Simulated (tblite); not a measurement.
**C$_{2}$H$_{9}$Al$_{2}$FO$_{2}$: geometry relaxation (part 1 of 3)**

The run: geometry relaxation of C$_{2}$H$_{9}$Al$_{2}$FO$_{2}$. Method and program: GFN2-xTB geometry optimisation, gas phase (tblite 0.8.0).

It belongs to a series of runs on one base structure; here: H on Al replaced by F.

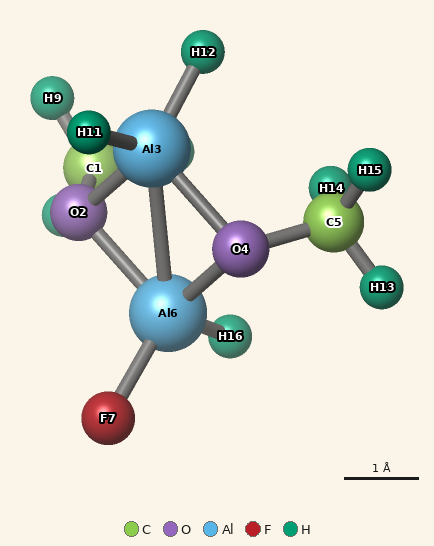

Fig. 1: The input geometry (ball-and-stick view, seen at a tilt; atoms are numbered from 1 in the order of the input). Sticks mark near contacts. Bond lengths as drawn: Al–Al 2.49 Å, Al–F 1.80 Å, Al–H 1.59 to 1.61 Å, Al–O 1.85 to 1.86 Å, C–H 1.10 to 1.13 Å and C–O 1.43 Å.

## Summary

- outcome: converged
- total energy: −657.4778 eV
- hardware: 1 CPU thread, shared host
- wall time: 1.1 s
- peak memory: 0.18 GiB

## Input
```
{"job": {"kind": "relax", "xc": "GFN2-xTB", "basis": "xTB"}, "charge": 0, "multiplicity": 1}
C      2.093100    -0.162500    -0.151100
O      1.118300     0.199700    -1.134100
Al    -0.078900     1.405200    -0.412700
O     -1.517400     0.234600    -0.358800
C     -1.808500    -0.114400     0.998300
Al    -0.313100    -0.982800    -1.070900
F     -0.801400    -1.455000    -2.737000
H      2.664400    -1.038400    -0.500700
H      2.820800     0.666300    -0.035500
H      1.665400    -0.398900     0.864500
H     -0.379700     2.589500    -1.450900
H      0.341200     1.906700     1.041800
H     -2.506300    -0.979500     1.017900
H     -0.913900    -0.367200     1.616200
H     -2.346300     0.740500     1.478000
H     -0.045400    -2.234800    -0.099100
```

The first line tells a small driver script what to run in tblite; the rest is the geometry in Å.

Launched with:
```bash
OMP_NUM_THREADS=1 python <driver script> task.json out
```

## Log
```
step      E/eV     max force
  0    -655.63732    4.100
  1    -656.09067    2.219
  2    -656.30953    1.789
  3    -656.37452    0.810
  4    -656.43461    0.518
  5    -656.46648    0.712
  6    -656.48851    0.531
  7    -656.51127    0.383
  8    -656.52808    0.327
  9    -656.54715    0.485
 10    -656.56122    0.406
 11    -656.57278    0.203
 12    -656.58366    0.271
 13    -656.59804    0.413
 14    -656.62506    0.685
 15    -656.67377    0.736
 16    -656.73666    0.710
 17    -656.79079    0.668
 18    -656.84249    0.581
 19    -656.88303    0.592
 20    -656.90188    0.355
 21    -656.91575    0.414
 22    -656.93538    0.523
 23    -656.95451    0.425
 24    -656.98347    0.287
 25    -656.99356    0.242
 26    -657.01481    0.329
 27    -657.03078    0.441
 28    -657.05042    0.392
 29    -657.06328    0.215
 30    -657.07045    0.242
 31    -657.07550    0.248
 32    -657.08244    0.243
 33    -657.09082    0.252
 34    -657.09983    0.241
 35    -657.10940    0.258
 36    -657.12016    0.305
 37    -657.13116    0.320
 38    -657.15839    0.423
 39    -657.19622    0.422
 40    -657.23868    0.583
 41    -657.27534    0.684
 42    -657.26371    0.797
 43    -657.31619    0.292
 44    -657.33113    0.238
 45    -657.35209    0.440
 46    -657.36054    0.428
 47    -657.38009    0.372
 48    -657.41576    0.356
 49    -657.43316    0.244
 50    -657.44320    0.201
 51    -657.44867    0.180
 52    -657.45107    0.165
 53    -657.45384    0.114
 54    -657.45509    0.126
 55    -657.45680    0.125
 56    -657.45878    0.106
 57    -657.46119    0.107
 58    -657.46322    0.112
 59    -657.46481    0.094
 60    -657.46604    0.062
 61    -657.46685    0.059
 62    -657.46730    0.055
 63    -657.46769    0.061
 64    -657.46811    0.052
 65    -657.46851    0.041
 66    -657.46887    0.049
 67    -657.46928    0.058
 68    -657.46988    0.055
 69    -657.47067    0.056
 70    -657.47147    0.062
 71    -657.47212    0.055
 72    -657.47265    0.047
 73    -657.47319    0.062
 74    -657.47383    0.076
 75    -657.47449    0.071
 76    -657.47504    0.063
 77    -657.47545    0.045
 78    -657.47575    0.048
 79    -657.47602    0.057
 80    -657.47633    0.046
 81    -657.47670    0.046
 82    -657.47703    0.040
 83    -657.47722    0.026
 84    -657.47731    0.020
 85    -657.47736    0.017
 86    -657.47741    0.015
 87    -657.47746    0.015
 88    -657.47751    0.014
 89    -657.47755    0.014
 90    -657.47760    0.019
 91    -657.47765    0.024
 92    -657.47770    0.024
 93    -657.47775    0.017
 94    -657.47780    0.013
 95    -657.47782    0.009
```

## Trajectory as extended XYZ (Å, eV, eV/Å), 30 of the 96 frames kept, from step=0 to step=95
```
16
Properties=species:S:1:pos:R:3:forces:R:3 step=0 energy=-655.63732
C     2.0931   -0.1625   -0.1511    0.9420  -0.0560   0.3450
O     1.1183    0.1997   -1.1341   -0.2910  -0.3630   0.9970
Al   -0.0789    1.4052   -0.4127   -0.0460   2.8770  -0.0160
O    -1.5174    0.2346   -0.3588    0.8420  -0.3880   0.6720
C    -1.8085   -0.1144    0.9983   -1.0800   0.0530   0.7030
Al   -0.3131   -0.9828   -1.0709   -0.9050  -2.7120  -2.9390
F    -0.8014   -1.4550   -2.7370    0.6500   0.6840   2.2090
H     2.6644   -1.0384   -0.5007   -0.2860   0.1100   0.0650
H     2.8208    0.6663   -0.0355   -0.4060  -0.2100  -0.0100
H     1.6654   -0.3989    0.8645    0.2300   0.2110  -0.8230
H    -0.3797    2.5895   -1.4509    0.0590  -0.6880   0.1730
H     0.3412    1.9067    1.0418   -0.0570  -0.5310  -0.2410
H    -2.5063   -0.9795    1.0179    0.4240   0.3030  -0.0930
H    -0.9139   -0.3672    1.6162   -0.4470   0.1890  -0.4310
H    -2.3463    0.7405    1.4780    0.4510  -0.4360  -0.2730
H    -0.0454   -2.2348   -0.0991   -0.0790   0.9560  -0.3370
16
Properties=species:S:1:pos:R:3:forces:R:3 step=3 energy=-656.37452
C     2.1200   -0.1663   -0.1430    0.0110  -0.0100  -0.0850
O     1.0912    0.1819   -1.0789   -0.5300  -0.1300   0.5990
Al   -0.0821    1.5066   -0.4168   -0.0270   0.1260  -0.0150
O    -1.4637    0.2149   -0.3279    0.7560  -0.1560   0.2010
C    -1.8343   -0.1157    1.0172    0.0140  -0.0140  -0.0680
Al   -0.3389   -1.0722   -1.1539    0.1080   0.0310   0.3510
F    -0.7833   -1.4353   -2.6754   -0.1220  -0.0890  -0.4140
H     2.6572   -1.0408   -0.5006    0.0460  -0.1420  -0.0850
H     2.8112    0.6666   -0.0351    0.0480   0.1440  -0.0270
H     1.6781   -0.3910    0.8331    0.1780  -0.0180   0.0120
H    -0.3795    2.5660   -1.4517   -0.0880   0.0770  -0.3220
H     0.3393    1.8831    1.0330    0.0080  -0.1680  -0.0010
H    -2.4974   -0.9763    1.0140   -0.1080  -0.1340  -0.0550
H    -0.9389   -0.3587    1.5998   -0.1680   0.0020   0.1110
H    -2.3356    0.7344    1.4729   -0.0670   0.1440   0.0230
H    -0.0508   -2.1882   -0.1209   -0.0590   0.3350  -0.2270
16
Properties=species:S:1:pos:R:3:forces:R:3 step=7 energy=-656.51127
C     2.1315   -0.1705   -0.1440    0.0360  -0.0270   0.1180
O     1.0207    0.1637   -0.9797    0.2850   0.0660  -0.0690
Al   -0.0873    1.5449   -0.4218   -0.0130   0.0320  -0.0540
O    -1.3531    0.1934   -0.2845   -0.2860   0.0820   0.1060
C    -1.8422   -0.1192    1.0218    0.0210  -0.0300   0.1300
Al   -0.3415   -1.0767   -1.1688   -0.0030   0.0240  -0.0510
F    -0.7920   -1.4384   -2.7044   -0.0210   0.0130  -0.0700
H     2.6576   -1.0523   -0.5197   -0.0540   0.1270  -0.1150
H     2.8102    0.6822   -0.0501   -0.0390  -0.0550  -0.1580
H     1.7256   -0.3980    0.8412    0.3120  -0.0980   0.2000
H    -0.3955    2.5746   -1.5103   -0.0210  -0.0670  -0.0740
H     0.3415    1.8556    1.0351    0.0080   0.0680   0.0160
H    -2.5095   -0.9849    0.9968   -0.0120   0.1160  -0.1260
H    -0.9746   -0.3627    1.6346   -0.1560  -0.0910   0.3230
H    -2.3430    0.7479    1.4618   -0.0520  -0.0440  -0.1560
H    -0.0560   -2.1508   -0.1423   -0.0050  -0.1180  -0.0200
16
Properties=species:S:1:pos:R:3:forces:R:3 step=10 energy=-656.56122
C     2.1420   -0.1758   -0.1283    0.1250   0.0190  -0.0510
O     1.0234    0.1664   -0.9428    0.0390   0.0010  -0.0700
Al   -0.0913    1.5529   -0.4307    0.0150   0.1110   0.0500
O    -1.3377    0.1969   -0.2517   -0.0600   0.0020  -0.0400
C    -1.8439   -0.1244    1.0418   -0.1250   0.0240   0.0140
Al   -0.3452   -1.0607   -1.1918    0.0880  -0.1680   0.3590
F    -0.7978   -1.4365   -2.7236   -0.0180   0.0430  -0.0670
H     2.6527   -1.0407   -0.5490    0.0620  -0.0340  -0.0510
H     2.8083    0.6837   -0.0821    0.1500   0.0280   0.0170
H     1.8003   -0.4184    0.8814    0.1600  -0.0070  -0.0430
H    -0.4082    2.5724   -1.5556    0.0300  -0.2110   0.1090
H     0.3438    1.8559    1.0390   -0.0320   0.1290  -0.1180
H    -2.5214   -0.9738    0.9689   -0.0790  -0.0350   0.0030
H    -1.0154   -0.3807    1.7080   -0.1690  -0.0070   0.0390
H    -2.3587    0.7504    1.4345   -0.1200   0.0320   0.0980
H    -0.0584   -2.1588   -0.1523   -0.0680   0.0750  -0.2490
16
Properties=species:S:1:pos:R:3:forces:R:3 step=13 energy=-656.59804
C     2.1696   -0.1760   -0.1273    0.0840   0.0300  -0.1570
O     1.0329    0.1682   -0.9231   -0.0700  -0.0380   0.1660
Al   -0.0916    1.5688   -0.4289    0.0250  -0.3050   0.0630
O    -1.3354    0.1994   -0.2304    0.1440  -0.0440   0.0940
C    -1.8672   -0.1236    1.0567   -0.1580   0.0340  -0.0870
Al   -0.3412   -1.0697   -1.1765   -0.0910   0.2690  -0.3000
F    -0.7996   -1.4232   -2.7299    0.0910   0.1400   0.3070
H     2.6604   -1.0368   -0.5779    0.1390  -0.0380  -0.0170
H     2.8317    0.6876   -0.1026    0.1740  -0.0040   0.0300
H     1.8791   -0.4328    0.8993    0.0260   0.0700  -0.2200
H    -0.4128    2.5382   -1.5722   -0.0070  -0.0500  -0.0190
H     0.3409    1.8794    1.0249    0.0030   0.1850   0.0070
H    -2.5432   -0.9702    0.9502   -0.1290  -0.0300   0.0610
H    -1.0730   -0.3935    1.7637   -0.1310   0.0680  -0.1630
H    -2.3897    0.7553    1.4305   -0.1310  -0.0070   0.1150
H    -0.0686   -2.1623   -0.1907    0.0320  -0.2800   0.1200
16
Properties=species:S:1:pos:R:3:forces:R:3 step=16 energy=-656.73666
C     2.3199   -0.1683   -0.1767    0.0260  -0.1560   0.1030
O     1.0642    0.1621   -0.8017    0.4520  -0.1360   0.5050
Al   -0.0824    1.5470   -0.3972    0.0260  -0.2820  -0.0160
O    -1.2983    0.1941   -0.1150   -0.1690  -0.1360   0.6760
C    -2.0219   -0.1107    1.0927    0.0300  -0.1770   0.1520
Al   -0.3341   -1.0370   -1.1371   -0.0020   0.2730  -0.1500
F    -0.7877   -1.3259   -2.6913   -0.0200   0.1520  -0.0570
H     2.7433   -1.0324   -0.7008    0.1300   0.2730  -0.0240
H     2.9924    0.7005   -0.1749   -0.1640  -0.2100  -0.3150
H     2.2046   -0.4640    0.8854   -0.2660   0.1540  -0.5110
H    -0.4293    2.3643   -1.6290   -0.0760   0.1020  -0.2480
H     0.3286    2.0487    0.9656    0.1150   0.2420   0.4140
H    -2.6795   -0.9648    0.8977   -0.1410   0.2820  -0.0110
H    -1.3558   -0.4189    1.9214   -0.0060   0.1660  -0.5240
H    -2.5655    0.7719    1.4575   -0.0320  -0.2130  -0.3730
H    -0.1061   -2.2576   -0.3307    0.0960  -0.3340   0.3790
16
Properties=species:S:1:pos:R:3:forces:R:3 step=20 energy=-656.90188
C     2.4496   -0.1776   -0.2158    0.0010   0.0150  -0.0680
O     1.1240    0.1348   -0.6237   -0.2460  -0.0030  -0.1570
Al   -0.0671    1.5155   -0.3540    0.0410   0.0870   0.1850
O    -1.2603    0.1671    0.0637    0.1530  -0.0050  -0.2610
C    -2.1536   -0.1188    1.1328   -0.0290   0.0160  -0.0670
Al   -0.3220   -1.0086   -1.1019    0.0790  -0.2230   0.2650
F    -0.7823   -1.2164   -2.6740    0.0260   0.1930   0.0840
H     2.8359   -0.9996   -0.8152    0.0660  -0.0180  -0.1150
H     3.1029    0.6924   -0.2887   -0.0740   0.0870  -0.2300
H     2.4416   -0.4805    0.8258   -0.0170  -0.1360   0.1720
H    -0.4529    2.2230   -1.7087    0.0610  -0.2050   0.2200
H     0.3302    2.2153    0.9596   -0.0070   0.0620  -0.0010
H    -2.8223   -0.9289    0.8483   -0.1160  -0.0120  -0.0620
H    -1.5828   -0.4284    2.0020    0.0940  -0.1300   0.1380
H    -2.7215    0.7663    1.4209   -0.0610   0.0820  -0.2240
H    -0.1271   -2.3468   -0.4053    0.0290   0.1910   0.1190
16
Properties=species:S:1:pos:R:3:forces:R:3 step=23 energy=-656.95451
C     2.4749   -0.1807   -0.2332   -0.0530   0.0200  -0.1090
O     1.1356    0.1238   -0.6063   -0.3010  -0.0130  -0.1040
Al   -0.0554    1.5127   -0.3146   -0.0010  -0.0950   0.0570
O    -1.2590    0.1564    0.0849    0.2080  -0.0290  -0.2230
C    -2.1837   -0.1221    1.1321   -0.0010   0.0390  -0.1350
Al   -0.3082   -1.0311   -1.0573   -0.0820   0.2650  -0.2790
F    -0.7749   -1.1586   -2.6498    0.1140   0.1490   0.3810
H     2.8689   -0.9863   -0.8515   -0.0540  -0.0890  -0.0700
H     3.1148    0.6947   -0.3478   -0.0780   0.1000  -0.0140
H     2.4762   -0.4937    0.8088    0.1540  -0.0340   0.0370
H    -0.4476    2.1587   -1.6873    0.0450  -0.1220   0.1580
H     0.3307    2.2731    0.9632    0.0070   0.0020   0.0390
H    -2.8702   -0.9142    0.8336    0.0290  -0.0840  -0.0740
H    -1.6208   -0.4394    2.0084   -0.1360  -0.0330   0.0910
H    -2.7635    0.7685    1.3781    0.0670   0.0900  -0.0520
H    -0.1254   -2.3527   -0.3955    0.0810  -0.1670   0.2990
16
Properties=species:S:1:pos:R:3:forces:R:3 step=26 energy=-657.01481
C     2.4958   -0.1834   -0.2758   -0.0320  -0.0010  -0.0250
O     1.1283    0.0998   -0.5826    0.2370  -0.0130   0.0700
Al   -0.0370    1.4960   -0.2440   -0.0060  -0.0710  -0.0410
O    -1.2355    0.1312    0.1047   -0.1550  -0.0020   0.1850
C    -2.2227   -0.1230    1.1067    0.0060  -0.0040  -0.0260
Al   -0.2927   -1.0337   -1.0096    0.0770  -0.1720   0.2700
F    -0.7537   -1.0538   -2.5804   -0.0710  -0.0080  -0.2450
H     2.8971   -0.9777   -0.9129   -0.2440   0.0000  -0.0230
H     3.1084    0.7101   -0.4310   -0.1400  -0.0070   0.1160
H     2.5536   -0.5098    0.7693    0.1530   0.1200  -0.2200
H    -0.4346    2.0495   -1.6381    0.0010   0.0420   0.0080
H     0.3326    2.3508    0.9752    0.0170  -0.1010   0.0710
H    -2.9243   -0.9030    0.7958    0.1970  -0.0190  -0.1540
H    -1.7103   -0.4525    2.0178   -0.2440   0.1060  -0.0940
H    -2.8023    0.7833    1.3052    0.1780   0.0150   0.0120
H    -0.1104   -2.3749   -0.3345    0.0270   0.1150   0.0950
16
Properties=species:S:1:pos:R:3:forces:R:3 step=29 energy=-657.06328
C     2.5091   -0.1871   -0.3120    0.0570   0.0250   0.0270
O     1.1296    0.0746   -0.5168    0.0630   0.0200  -0.0130
Al   -0.0263    1.4812   -0.1987    0.0150  -0.0430  -0.0330
O    -1.1980    0.1054    0.1645   -0.0640   0.0280   0.0230
C    -2.2533   -0.1251    1.0848   -0.0230   0.0210   0.0510
Al   -0.2792   -1.0476   -0.9722    0.0200  -0.1720   0.1280
F    -0.7453   -0.9721   -2.5541    0.0250  -0.1330   0.0830
H     2.8693   -0.9731   -0.9792   -0.1320   0.0290  -0.0700
H     3.0702    0.7282   -0.4885    0.1250   0.0720  -0.0340
H     2.6726   -0.5099    0.7189    0.0120   0.0190  -0.0630
H    -0.4317    1.9785   -1.6252    0.0360   0.0700   0.1360
H     0.3391    2.3766    1.0029   -0.0130  -0.1570  -0.0320
H    -2.9332   -0.8987    0.7231    0.0530   0.0170  -0.1320
H    -1.8400   -0.4512    2.0418   -0.0420   0.0160  -0.0340
H    -2.8002    0.8035    1.2351   -0.1160   0.0710   0.0290
H    -0.0905   -2.3741   -0.2586   -0.0160   0.1180  -0.0660
16
Properties=species:S:1:pos:R:3:forces:R:3 step=33 energy=-657.09082
C     2.5441   -0.1744   -0.3436   -0.0110   0.0340  -0.1160
O     1.1542    0.0681   -0.4809   -0.1420   0.0700   0.0760
Al   -0.0131    1.4529   -0.1707    0.0020   0.0180   0.0540
O    -1.1981    0.0999    0.2098    0.1710   0.0470  -0.0210
C    -2.2987   -0.1127    1.0772   -0.0660   0.0340  -0.1050
Al   -0.2678   -1.0683   -0.9203    0.0180   0.2450   0.0540
F    -0.7284   -0.9580   -2.4978   -0.0070  -0.1640  -0.0170
H     2.8331   -0.9596   -1.0429    0.1370   0.0590  -0.0580
H     3.0983    0.7487   -0.5318   -0.0030  -0.0900  -0.1140
H     2.7688   -0.5065    0.6684   -0.0080  -0.0470   0.0700
H    -0.4202    1.9397   -1.5807   -0.0150   0.1210  -0.0620
H     0.3374    2.3670    1.0018    0.0420  -0.0650   0.1320
H    -2.9382   -0.8869    0.6500   -0.1290   0.0810   0.0290
H    -1.9497   -0.4473    2.0531    0.0420  -0.0380   0.0410
H    -2.8448    0.8248    1.2106   -0.0650  -0.1000  -0.0880
H    -0.0844   -2.3784   -0.2363    0.0340  -0.2060   0.1260
16
Properties=species:S:1:pos:R:3:forces:R:3 step=36 energy=-657.12016
C     2.5526   -0.1637   -0.3792    0.0020  -0.0700  -0.0140
O     1.1563    0.0626   -0.4272   -0.0040   0.0760  -0.1090
Al    0.0012    1.4361   -0.1299   -0.0550   0.2150  -0.0620
O    -1.1692    0.0920    0.2575   -0.0470   0.0660  -0.0910
C    -2.3242   -0.1035    1.0528    0.0030  -0.0440  -0.0280
Al   -0.2530   -1.0677   -0.8662    0.0290  -0.1710   0.1070
F    -0.7127   -0.9694   -2.4443   -0.0150  -0.1740  -0.0420
H     2.8122   -0.9312   -1.1077    0.0970  -0.0600  -0.0310
H     3.0939    0.7563   -0.6095   -0.0340  -0.0130   0.0380
H     2.8171   -0.5100    0.6224    0.1270   0.0360  -0.0920
H    -0.4102    1.9384   -1.5428    0.0060   0.0950   0.0030
H     0.3466    2.3300    1.0393    0.0900   0.0760   0.2810
H    -2.9555   -0.8567    0.5817   -0.0780  -0.0680   0.0470
H    -2.0158   -0.4481    2.0432   -0.1620   0.0340  -0.0450
H    -2.8813    0.8308    1.1415    0.0340   0.0060   0.0300
H    -0.0656   -2.3872   -0.1660    0.0060  -0.0030   0.0090
16
Properties=species:S:1:pos:R:3:forces:R:3 step=39 energy=-657.19622
C     2.5508   -0.1410   -0.5062    0.1470  -0.0670   0.0130
O     1.1668    0.0764   -0.3338    0.1000  -0.1610  -0.3040
Al    0.0284    1.4471   -0.0255    0.1180   0.1130   0.3150
O    -1.1182    0.0960    0.3485   -0.3420  -0.0600  -0.1850
C    -2.3864   -0.0772    0.9428   -0.1220  -0.0760   0.1280
Al   -0.2023   -1.1154   -0.6759    0.0510  -0.4100  -0.0840
F    -0.6628   -1.1036   -2.2705    0.0540  -0.1720   0.2200
H     2.7287   -0.8691   -1.2992   -0.0650  -0.1790   0.0780
H     3.0417    0.7787   -0.7999    0.0950   0.3320   0.0260
H     2.9777   -0.4934    0.4351    0.0690  -0.0520  -0.1110
H    -0.3691    2.0107   -1.3959   -0.0450   0.2410  -0.1300
H     0.4051    2.1774    1.2545    0.0410   0.1630   0.1370
H    -2.9796   -0.7931    0.3759    0.0500  -0.2310  -0.0180
H    -2.2572   -0.4269    1.9680   -0.0950  -0.0530  -0.0130
H    -2.9375    0.8546    0.9521   -0.0290   0.3700   0.0520
H     0.0061   -2.4124    0.0957   -0.0280   0.2420  -0.1230
16
Properties=species:S:1:pos:R:3:forces:R:3 step=43 energy=-657.31619
C     2.5462   -0.0982   -0.6891    0.1530   0.1000  -0.1000
O     1.1915    0.0977   -0.3378   -0.1070  -0.2160   0.1400
Al    0.0810    1.4543    0.1500    0.0540  -0.2460   0.1470
O    -1.1367    0.1169    0.3685    0.0950  -0.1360   0.0160
C    -2.4766   -0.0319    0.7858   -0.2570   0.0600   0.0160
Al   -0.1266   -1.2130   -0.4096    0.0470   0.2460  -0.1210
F    -0.5815   -1.3773   -1.9825   -0.0590  -0.2160  -0.1580
H     2.5958   -0.8140   -1.5119    0.1120  -0.0510   0.0370
H     2.9949    0.8441   -1.0055   -0.0690   0.0810  -0.0660
H     3.1174   -0.4656    0.1640   -0.0460  -0.1250   0.0070
H    -0.2991    2.1893   -1.1435   -0.0010   0.2750   0.0070
H     0.4848    1.9466    1.5497    0.0090   0.1660  -0.0120
H    -2.9744   -0.7424    0.1234   -0.0950  -0.0290   0.0460
H    -2.5276   -0.3961    1.8113    0.0710  -0.1070   0.0480
H    -2.9997    0.9250    0.7489    0.0520   0.0640  -0.1050
H     0.1029   -2.4264    0.4440    0.0410   0.1330   0.0980
```

Hardware: one thread of Arm Neoverse N1. The machine was shared with other jobs.
